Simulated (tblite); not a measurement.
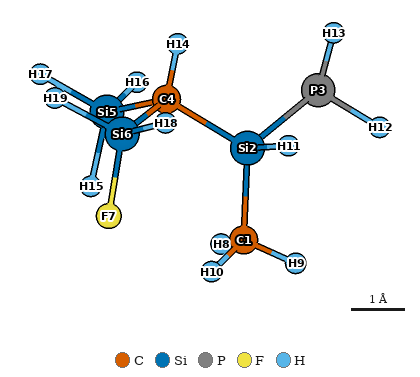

*The input geometry (ball-and-stick view, seen at a tilt; atoms are numbered from 1 in the order of the input).*

## Geometry relaxation, with input and output: C$_{2}$H$_{12}$FPSi$_{3}$

The run: geometry relaxation of C$_{2}$H$_{12}$FPSi$_{3}$. Method and program: GFN2-xTB geometry optimisation, gas phase (tblite 0.8.0).

It belongs to a series of runs on one base structure; here: constitutional isomer.

Log
```
step      E/eV     max force
  0    -622.32191    3.018
  1    -622.57867    1.191
  2    -622.66552    0.564
  3    -622.69930    0.476
  4    -622.73634    0.353
  5    -622.75491    0.267
  6    -622.76477    0.195
  7    -622.77071    0.209
  8    -622.77728    0.184
  9    -622.78381    0.183
 10    -622.78803    0.121
 11    -622.79048    0.110
 12    -622.79277    0.112
 13    -622.79494    0.090
 14    -622.79653    0.080
 15    -622.79761    0.071
 16    -622.79859    0.083
 17    -622.79969    0.093
 18    -622.80077    0.068
 19    -622.80166    0.068
 20    -622.80244    0.068
 21    -622.80328    0.100
 22    -622.80416    0.095
 23    -622.80489    0.056
 24    -622.80545    0.053
 25    -622.80602    0.057
 26    -622.80675    0.093
 27    -622.80756    0.096
 28    -622.80828    0.062
 29    -622.80881    0.049
 30    -622.80928    0.059
 31    -622.80980    0.073
 32    -622.81039    0.078
 33    -622.81096    0.074
 34    -622.81144    0.062
 35    -622.81180    0.050
 36    -622.81207    0.037
 37    -622.81229    0.047
 38    -622.81254    0.069
 39    -622.81290    0.090
 40    -622.81334    0.092
 41    -622.81373    0.063
 42    -622.81396    0.041
 43    -622.81409    0.039
 44    -622.81423    0.046
 45    -622.81445    0.062
 46    -622.81474    0.059
 47    -622.81497    0.035
 48    -622.81509    0.019
 49    -622.81514    0.015
 50    -622.81520    0.019
 51    -622.81527    0.021
 52    -622.81535    0.021
 53    -622.81543    0.021
 54    -622.81551    0.023
 55    -622.81559    0.022
 56    -622.81568    0.023
 57    -622.81579    0.032
 58    -622.81594    0.034
 59    -622.81610    0.035
 60    -622.81621    0.021
 61    -622.81627    0.021
 62    -622.81632    0.021
 63    -622.81638    0.025
 64    -622.81646    0.029
 65    -622.81654    0.022
 66    -622.81660    0.022
 67    -622.81666    0.019
 68    -622.81675    0.028
 69    -622.81684    0.030
 70    -622.81692    0.019
 71    -622.81696    0.012
 72    -622.81700    0.017
 73    -622.81704    0.024
 74    -622.81710    0.026
 75    -622.81715    0.017
 76    -622.81717    0.010
 77    -622.81718    0.009
```

Trajectory as extended XYZ (Å, eV, eV/Å), 12 of the 78 frames kept, from step=0 to step=77
```
19
Properties=species:S:1:pos:R:3:forces:R:3 step=0 energy=-622.32191
C     1.3755   -1.1354   -1.1779   -0.0330  -0.9100  -1.0520
Si    0.9556   -0.0639    0.2650    2.2790   0.1010   1.3180
P     2.3009    1.7309    0.1978    0.2820   0.6060   0.2490
C    -0.7700    0.4684    0.5147   -0.4190   0.1640   1.3550
Si   -1.5229    1.0492   -1.0259   -1.0780   1.4540  -2.4150
Si   -1.7467   -1.0001    1.0506   -1.0330  -0.6450   1.6560
F    -1.6229   -2.1678   -0.0370   -0.0220  -0.0470  -0.0180
H     1.1855   -0.6191   -2.1234    0.0580  -0.1530   0.1390
H     2.4283   -1.4240   -1.1657   -0.1810   0.0550  -0.0070
H     0.7778   -2.0584   -1.1713    0.2450   0.3370  -0.0820
H     1.4354   -0.7514    1.5012   -0.1910  -0.1570  -0.0640
H     3.5174    1.0508    0.3590   -0.4670   0.1300   0.1430
H     2.1717    2.1059    1.5649    0.1570  -0.3800  -0.6660
H    -0.8252    1.2367    1.2900    0.0150  -0.0730  -0.1050
H    -1.4607    0.0589   -2.1246   -0.0290   0.1230   0.2730
H    -0.8427    2.2791   -1.4986   -0.0530  -0.2290   0.0780
H    -2.9406    1.4304   -0.8167    0.2100  -0.1390   0.0080
H    -1.2511   -1.5215    2.3545   -0.0960  -0.0090  -0.5630
H    -3.1752   -0.6595    1.2480    0.3560  -0.2280  -0.2500
19
Properties=species:S:1:pos:R:3:forces:R:3 step=7 energy=-622.77071
C     1.3874   -1.1459   -1.1901    0.0480  -0.0100   0.0010
Si    1.0516   -0.0500    0.3286    0.0750  -0.0900   0.0220
P     2.3290    1.8086    0.1708   -0.0810  -0.1660   0.0970
C    -0.7785    0.4533    0.5105   -0.0020  -0.0570   0.0040
Si   -1.5505    1.1171   -1.0997    0.0080   0.0590  -0.0580
Si   -1.7893   -1.0085    1.1363   -0.0520  -0.0280   0.0920
F    -1.6431   -2.1536    0.0091   -0.0660  -0.0150   0.1230
H     1.1887   -0.6290   -2.1255    0.0080   0.0510   0.0730
H     2.4315   -1.4460   -1.1973    0.0130  -0.0370  -0.0500
H     0.7829   -2.0478   -1.1806   -0.0080   0.0620   0.0680
H     1.4441   -0.8111    1.5499   -0.0090   0.0570  -0.1160
H     3.4825    1.0768    0.3866    0.0570   0.0790  -0.0420
H     2.2006    2.0726    1.5251    0.0230   0.0840  -0.0410
H    -0.8347    1.2351    1.2700    0.0040   0.0620  -0.0460
H    -1.4730    0.0659   -2.1224   -0.0440   0.1260   0.0250
H    -0.8206    2.3174   -1.5247   -0.0630  -0.0470  -0.0120
H    -2.9641    1.4346   -0.8264    0.1180   0.0320  -0.0690
H    -1.2421   -1.5826    2.3613   -0.0770  -0.0520  -0.0730
H    -3.2121   -0.6976    1.2234    0.0490  -0.1110   0.0030
19
Properties=species:S:1:pos:R:3:forces:R:3 step=14 energy=-622.79653
C     1.4041   -1.1498   -1.1882   -0.0300   0.0300   0.0490
Si    1.0616   -0.0705    0.3386   -0.0360  -0.0050   0.0380
P     2.3169    1.7931    0.1749   -0.0120   0.0280  -0.0160
C    -0.7799    0.4404    0.5085    0.0570  -0.0060  -0.0270
Si   -1.5389    1.1298   -1.1066    0.0270  -0.0200   0.0250
Si   -1.8027   -1.0121    1.1600    0.0230   0.0160  -0.0330
F    -1.6731   -2.1781    0.0544   -0.0040  -0.0450  -0.0080
H     1.1915   -0.6047   -2.1050    0.0140  -0.0510   0.0370
H     2.4436   -1.4688   -1.2230   -0.0730   0.0050  -0.0020
H     0.7756   -2.0348   -1.1617    0.0420   0.0270  -0.0630
H     1.4540   -0.8285    1.5510   -0.0020  -0.0070  -0.0090
H     3.5035    1.1125    0.3746    0.0080   0.0280  -0.0130
H     2.2118    2.1025    1.5193    0.0020   0.0160  -0.0060
H    -0.8263    1.2498    1.2437    0.0020  -0.0700  -0.0120
H    -1.4905    0.0983   -2.1413    0.0050   0.0070  -0.0460
H    -0.8232    2.3317   -1.5411    0.0170  -0.0220   0.0180
H    -2.9452    1.4626   -0.8489    0.0020   0.0470   0.0060
H    -1.2630   -1.6235    2.3661   -0.0210   0.0160   0.0260
H    -3.2299   -0.7408    1.2295   -0.0200   0.0030   0.0350
19
Properties=species:S:1:pos:R:3:forces:R:3 step=21 energy=-622.80328
C     1.3982   -1.1477   -1.1786    0.0130  -0.0230  -0.0400
Si    1.0703   -0.0750    0.3537   -0.0730  -0.0560  -0.0380
P     2.3065    1.8000    0.1705   -0.0170   0.0270  -0.0240
C    -0.7761    0.4211    0.4992    0.0210   0.0050   0.0010
Si   -1.5308    1.1262   -1.1130    0.0430   0.0030   0.0430
Si   -1.8072   -1.0236    1.1559    0.0160   0.0110  -0.0030
F    -1.6866   -2.2080    0.0695   -0.0030  -0.0200  -0.0180
H     1.1923   -0.5981   -2.0927    0.0030   0.0230   0.0040
H     2.4333   -1.4733   -1.2200    0.0170   0.0000   0.0120
H     0.7725   -2.0340   -1.1780   -0.0180   0.0220   0.0300
H     1.4592   -0.8434    1.5588    0.0080   0.0110   0.0120
H     3.5097    1.1454    0.3593   -0.0040   0.0100  -0.0070
H     2.2157    2.1251    1.5122   -0.0040   0.0040   0.0030
H    -0.8229    1.2257    1.2394   -0.0380  -0.0340  -0.0100
H    -1.4938    0.1178   -2.1708   -0.0060  -0.0110  -0.0120
H    -0.8066    2.3253   -1.5348    0.0600   0.0090   0.0060
H    -2.9265    1.4970   -0.8511   -0.0140  -0.0010   0.0140
H    -1.2846   -1.6196    2.3755    0.0310  -0.0050   0.0450
H    -3.2324   -0.7517    1.2497   -0.0360   0.0250  -0.0180
19
Properties=species:S:1:pos:R:3:forces:R:3 step=28 energy=-622.80828
C     1.3984   -1.1490   -1.1801    0.0060  -0.0070  -0.0080
Si    1.0671   -0.0889    0.3566   -0.0050   0.0620   0.0050
P     2.2789    1.8050    0.1593   -0.0040   0.0190  -0.0130
C    -0.7794    0.3950    0.4951   -0.0360   0.0100   0.0120
Si   -1.5109    1.1313   -1.1143    0.0050  -0.0200   0.0270
Si   -1.8154   -1.0431    1.1598    0.0050   0.0240  -0.0060
F    -1.6999   -2.2364    0.0807   -0.0100   0.0060   0.0400
H     1.2007   -0.5863   -2.0872    0.0010   0.0090  -0.0220
H     2.4305   -1.4821   -1.2176    0.0260  -0.0200  -0.0010
H     0.7614   -2.0258   -1.1837   -0.0150  -0.0220  -0.0100
H     1.4659   -0.8431    1.5647    0.0140  -0.0160   0.0280
H     3.5003    1.1811    0.3359   -0.0200  -0.0120  -0.0220
H     2.2097    2.1420    1.4994   -0.0330  -0.0090   0.0000
H    -0.8418    1.1923    1.2410    0.0160   0.0100   0.0070
H    -1.5002    0.1360   -2.1883    0.0030   0.0090   0.0200
H    -0.7479    2.3157   -1.5182    0.0090  -0.0280   0.0190
H    -2.9022    1.5205   -0.8428    0.0310   0.0110  -0.0070
H    -1.2858   -1.6105    2.3958   -0.0240  -0.0030  -0.0520
H    -3.2391   -0.7445    1.2487    0.0300  -0.0260  -0.0160
19
Properties=species:S:1:pos:R:3:forces:R:3 step=35 energy=-622.81180
C     1.4007   -1.1500   -1.1812   -0.0060  -0.0010   0.0040
Si    1.0663   -0.0898    0.3583    0.0330   0.0340  -0.0030
P     2.2518    1.8211    0.1439   -0.0280  -0.0420   0.0010
C    -0.7811    0.3863    0.5039   -0.0080  -0.0120   0.0050
Si   -1.4919    1.1309   -1.1058   -0.0150   0.0070  -0.0080
Si   -1.8214   -1.0488    1.1598   -0.0100  -0.0190   0.0110
F    -1.7136   -2.2621    0.1036    0.0160   0.0140  -0.0150
H     1.2145   -0.5809   -2.0874    0.0020   0.0040  -0.0080
H     2.4288   -1.4975   -1.2171    0.0050   0.0030   0.0200
H     0.7534   -2.0197   -1.1934   -0.0140  -0.0140  -0.0050
H     1.4752   -0.8382    1.5696    0.0070   0.0080  -0.0120
H     3.4777    1.2007    0.3034   -0.0130   0.0160   0.0030
H     2.1831    2.1486    1.4871    0.0040  -0.0050  -0.0100
H    -0.8490    1.1814    1.2519    0.0320   0.0040   0.0040
H    -1.5025    0.1481   -2.1899    0.0100  -0.0190   0.0180
H    -0.6910    2.2933   -1.4931    0.0080   0.0140  -0.0090
H    -2.8734    1.5488   -0.8391   -0.0050   0.0250  -0.0040
H    -1.2933   -1.6125    2.3948   -0.0130  -0.0110   0.0100
H    -3.2440   -0.7504    1.2355   -0.0050  -0.0070  -0.0030
19
Properties=species:S:1:pos:R:3:forces:R:3 step=42 energy=-622.81396
C     1.3985   -1.1530   -1.1819    0.0010  -0.0040   0.0000
Si    1.0627   -0.0915    0.3550    0.0210  -0.0230   0.0000
P     2.2261    1.8258    0.1303    0.0090   0.0070   0.0030
C    -0.7835    0.3802    0.5118    0.0090   0.0080   0.0060
Si   -1.4843    1.1361   -1.0980   -0.0010   0.0100  -0.0070
Si   -1.8262   -1.0553    1.1637   -0.0040  -0.0020  -0.0020
F    -1.7076   -2.2651    0.1042    0.0160   0.0100  -0.0140
H     1.2268   -0.5806   -2.0894    0.0090  -0.0100   0.0010
H     2.4258   -1.5050   -1.2023   -0.0100  -0.0110  -0.0070
H     0.7448   -2.0183   -1.2016    0.0070  -0.0010  -0.0050
H     1.4887   -0.8299    1.5655    0.0000  -0.0050   0.0010
H     3.4580    1.2193    0.2849    0.0090   0.0050  -0.0120
H     2.1656    2.1483    1.4742   -0.0090   0.0150   0.0030
H    -0.8305    1.1754    1.2606   -0.0350   0.0010   0.0210
H    -1.4967    0.1407   -2.1715   -0.0110   0.0060   0.0170
H    -0.6590    2.2837   -1.4841   -0.0110  -0.0040  -0.0100
H    -2.8587    1.5856   -0.8416    0.0130   0.0020  -0.0030
H    -1.3097   -1.6249    2.4011   -0.0080   0.0000   0.0060
H    -3.2507   -0.7620    1.2238   -0.0050   0.0000   0.0020
19
Properties=species:S:1:pos:R:3:forces:R:3 step=49 energy=-622.81514
C     1.3989   -1.1584   -1.1826    0.0030   0.0000   0.0070
Si    1.0640   -0.0952    0.3555   -0.0060  -0.0140   0.0000
P     2.2148    1.8292    0.1236    0.0020   0.0100  -0.0080
C    -0.7831    0.3797    0.5209    0.0000   0.0030   0.0040
Si   -1.4775    1.1414   -1.0899   -0.0030   0.0010  -0.0040
Si   -1.8290   -1.0582    1.1636    0.0000   0.0000  -0.0070
F    -1.6931   -2.2587    0.0958    0.0030  -0.0040  -0.0030
H     1.2382   -0.5849   -2.0916    0.0000  -0.0040   0.0110
H     2.4234   -1.5186   -1.1980   -0.0030  -0.0060   0.0010
H     0.7408   -2.0203   -1.2086   -0.0020   0.0110   0.0060
H     1.4979   -0.8311    1.5654   -0.0070  -0.0020  -0.0070
H     3.4539    1.2344    0.2697   -0.0010   0.0080   0.0100
H     2.1528    2.1561    1.4670    0.0110   0.0000  -0.0080
H    -0.8370    1.1697    1.2751    0.0060   0.0050   0.0060
H    -1.5006    0.1365   -2.1533   -0.0090  -0.0010  -0.0030
H    -0.6463    2.2801   -1.4883    0.0010  -0.0050  -0.0030
H    -2.8467    1.6092   -0.8429   -0.0010  -0.0020   0.0150
H    -1.3258   -1.6314    2.4057   -0.0010   0.0020  -0.0090
H    -3.2553   -0.7700    1.2180    0.0050  -0.0020  -0.0080
19
Properties=species:S:1:pos:R:3:forces:R:3 step=56 energy=-622.81568
C     1.3999   -1.1618   -1.1788   -0.0060   0.0020   0.0000
Si    1.0647   -0.0960    0.3568   -0.0060   0.0030   0.0090
P     2.2093    1.8320    0.1160    0.0080   0.0040   0.0060
C    -0.7823    0.3822    0.5251    0.0110  -0.0190   0.0070
Si   -1.4762    1.1439   -1.0861    0.0070  -0.0060   0.0170
Si   -1.8295   -1.0600    1.1574    0.0030   0.0030   0.0020
F    -1.6834   -2.2588    0.0887   -0.0010   0.0050   0.0010
H     1.2451   -0.5867   -2.0874    0.0020   0.0010  -0.0060
H     2.4214   -1.5308   -1.1931   -0.0040   0.0010   0.0090
H     0.7346   -2.0177   -1.2067   -0.0050  -0.0020   0.0040
H     1.4982   -0.8359    1.5638   -0.0010   0.0060   0.0050
H     3.4520    1.2479    0.2667    0.0110  -0.0110  -0.0100
H     2.1529    2.1635    1.4578   -0.0120   0.0110   0.0030
H    -0.8360    1.1680    1.2846    0.0050  -0.0060  -0.0210
H    -1.5116    0.1358   -2.1456   -0.0090  -0.0060  -0.0070
H    -0.6380    2.2732   -1.4929    0.0070   0.0110  -0.0070
H    -2.8400    1.6197   -0.8303   -0.0180   0.0080   0.0110
H    -1.3339   -1.6341    2.4019    0.0040  -0.0010  -0.0080
H    -3.2569   -0.7753    1.2068    0.0060  -0.0030  -0.0150
19
Properties=species:S:1:pos:R:3:forces:R:3 step=63 energy=-622.81638
C     1.3981   -1.1646   -1.1731    0.0000  -0.0040  -0.0030
Si    1.0687   -0.0953    0.3601   -0.0070   0.0240   0.0050
P     2.2101    1.8348    0.1099   -0.0020  -0.0120   0.0010
C    -0.7775    0.3812    0.5281    0.0000   0.0120  -0.0110
Si   -1.4776    1.1464   -1.0790    0.0010  -0.0040   0.0050
Si   -1.8279   -1.0622    1.1496    0.0110   0.0020  -0.0060
F    -1.6705   -2.2558    0.0769   -0.0010  -0.0100  -0.0040
H     1.2536   -0.5910   -2.0840    0.0000   0.0040  -0.0050
H     2.4152   -1.5444   -1.1803    0.0090  -0.0050  -0.0010
H     0.7242   -2.0135   -1.2007   -0.0070  -0.0070  -0.0010
H     1.4976   -0.8376    1.5669    0.0110   0.0110   0.0120
H     3.4559    1.2555    0.2611   -0.0050  -0.0030   0.0080
H     2.1488    2.1787    1.4491    0.0050  -0.0050  -0.0050
H    -0.8309    1.1666    1.2874   -0.0020  -0.0060  -0.0020
H    -1.5334    0.1344   -2.1348   -0.0080   0.0020  -0.0020
H    -0.6326    2.2660   -1.5017   -0.0080   0.0000   0.0040
H    -2.8363    1.6321   -0.8063    0.0080   0.0070  -0.0020
H    -1.3393   -1.6395    2.3943    0.0020  -0.0070   0.0090
H    -3.2560   -0.7827    1.1814   -0.0060   0.0010  -0.0020
19
Properties=species:S:1:pos:R:3:forces:R:3 step=70 energy=-622.81692
C     1.3962   -1.1684   -1.1679    0.0060  -0.0010   0.0050
Si    1.0714   -0.0926    0.3633    0.0120  -0.0040  -0.0140
P     2.2114    1.8353    0.1021    0.0090   0.0030  -0.0040
C    -0.7746    0.3800    0.5277   -0.0100  -0.0060   0.0000
Si   -1.4790    1.1480   -1.0752   -0.0110   0.0110  -0.0080
Si   -1.8231   -1.0684    1.1411   -0.0110  -0.0080   0.0020
F    -1.6611   -2.2619    0.0684    0.0080  -0.0010   0.0040
H     1.2624   -0.5938   -2.0806   -0.0050  -0.0070   0.0130
H     2.4097   -1.5591   -1.1711   -0.0010  -0.0010   0.0030
H     0.7136   -2.0109   -1.1969    0.0030   0.0090  -0.0030
H     1.5061   -0.8210    1.5774    0.0000   0.0060  -0.0050
H     3.4558    1.2571    0.2632    0.0040  -0.0060  -0.0020
H     2.1483    2.1881    1.4383   -0.0050   0.0020   0.0040
H    -0.8321    1.1622    1.2894   -0.0020  -0.0010   0.0050
H    -1.5605    0.1362   -2.1299    0.0020   0.0080   0.0050
H    -0.6312    2.2623   -1.5050    0.0060  -0.0040  -0.0030
H    -2.8276    1.6524   -0.7875   -0.0040   0.0000  -0.0020
H    -1.3437   -1.6469    2.3898   -0.0010   0.0020  -0.0090
H    -3.2520   -0.7894    1.1583    0.0000  -0.0020   0.0070
19
Properties=species:S:1:pos:R:3:forces:R:3 step=77 energy=-622.81718
C     1.3968   -1.1715   -1.1639   -0.0020   0.0030  -0.0010
Si    1.0726   -0.0895    0.3623    0.0010  -0.0030  -0.0010
P     2.2151    1.8370    0.0967    0.0010  -0.0020  -0.0030
C    -0.7756    0.3782    0.5269   -0.0020   0.0010   0.0020
Si   -1.4817    1.1528   -1.0725   -0.0010   0.0020  -0.0030
Si   -1.8233   -1.0729    1.1361    0.0010  -0.0010   0.0010
F    -1.6522   -2.2669    0.0655   -0.0010   0.0010   0.0000
H     1.2664   -0.5956   -2.0760    0.0040  -0.0050  -0.0060
H     2.4078   -1.5684   -1.1656   -0.0030   0.0050   0.0030
H     0.7088   -2.0092   -1.1952    0.0020   0.0010   0.0040
H     1.5113   -0.8090    1.5798   -0.0030  -0.0010   0.0010
H     3.4575    1.2555    0.2639    0.0010  -0.0010   0.0020
H     2.1459    2.1929    1.4320    0.0010   0.0020  -0.0020
H    -0.8339    1.1570    1.2922   -0.0030   0.0020   0.0040
H    -1.5732    0.1407   -2.1256    0.0000   0.0030  -0.0020
H    -0.6266    2.2590   -1.5083    0.0020   0.0010   0.0010
H    -2.8262    1.6653   -0.7798    0.0000   0.0020  -0.0010
H    -1.3466   -1.6514    2.3854    0.0010   0.0010  -0.0010
H    -3.2526   -0.7948    1.1510    0.0030  -0.0070   0.0020
```

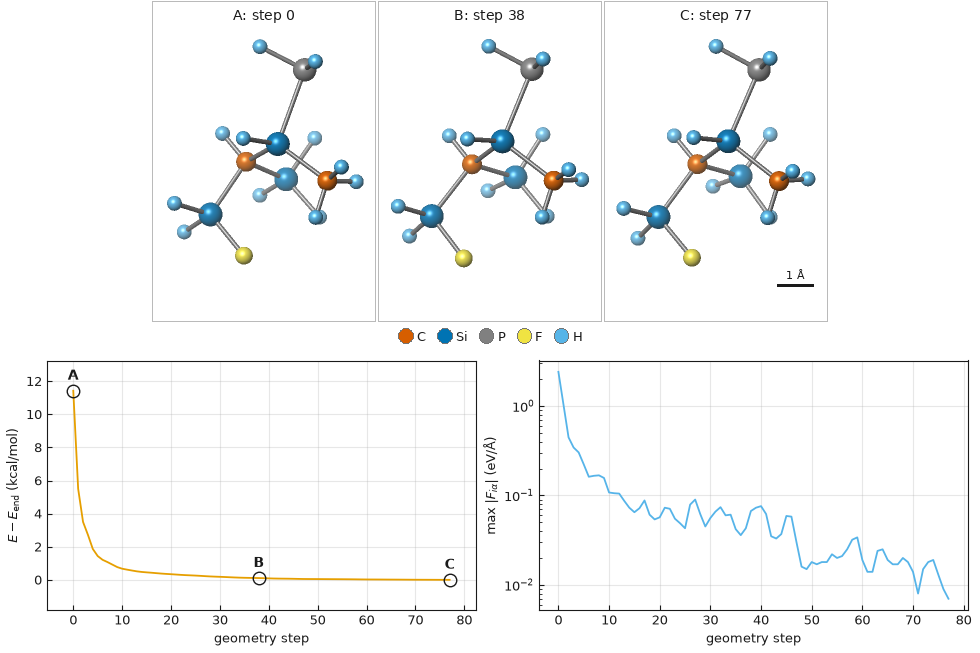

*Frames of the relaxation (ball-and-stick view, seen at a tilt) above the curves, on which the letters mark them (steps are counted from 0).*

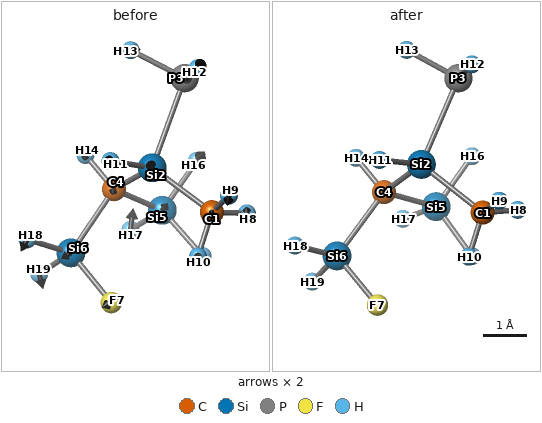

*Before (left) and after (right) the relaxation, at one scale (ball-and-stick view, seen at a tilt). The black arrows give the displacements, magnified 2 times.*

The largest move after the best rigid fit is that of H17, 0.26 Å. Largest moves by element: H 0.26 Å, P 0.17 Å, Si 0.15 Å, F 0.15 Å, C 0.09 Å. Distances before and after: C4–Si5 1.810 → 1.912 Å, Si2–C4 1.823 → 1.914 Å, C1–Si2 1.846 → 1.899 Å, C4–Si6 1.843 → 1.891 Å. Among the angles that change: P3–Si2–H11 101.6° → 111.2°, C1–Si2–C4 119.5° → 111.9°, H18–Si6–H19 106.5° → 112.8°. Over 77 geometry steps the energy falls by 11.4 kcal/mol. The largest force component goes from 2.4 to 0.007 eV/Å. (Atoms are counted from 1 in the order of the input.)

This output came from the following input.

Input file
```
{"job": {"kind": "relax", "xc": "GFN2-xTB", "basis": "xTB"}, "charge": 0, "multiplicity": 1}
C      1.375500    -1.135400    -1.177900
Si     0.955600    -0.063900     0.265000
P      2.300900     1.730900     0.197800
C     -0.770000     0.468400     0.514700
Si    -1.522900     1.049200    -1.025900
Si    -1.746700    -1.000100     1.050600
F     -1.622900    -2.167800    -0.037000
H      1.185500    -0.619100    -2.123400
H      2.428300    -1.424000    -1.165700
H      0.777800    -2.058400    -1.171300
H      1.435400    -0.751400     1.501200
H      3.517400     1.050800     0.359000
H      2.171700     2.105900     1.564900
H     -0.825200     1.236700     1.290000
H     -1.460700     0.058900    -2.124600
H     -0.842700     2.279100    -1.498600
H     -2.940600     1.430400    -0.816700
H     -1.251100    -1.521500     2.354500
H     -3.175200    -0.659500     1.248000
```

The first line tells a small driver script what to run in tblite; the rest is the geometry in Å.

Command:
```bash
OMP_NUM_THREADS=1 python <driver script> task.json out
```

Results in brief

- outcome: converged
- total energy: −622.8172 eV
- hardware: 1 CPU thread, shared host
- wall time: 1.3 s
- peak memory: 0.18 GiB

Hardware: one thread of Arm Neoverse N1. The machine was shared with other jobs.
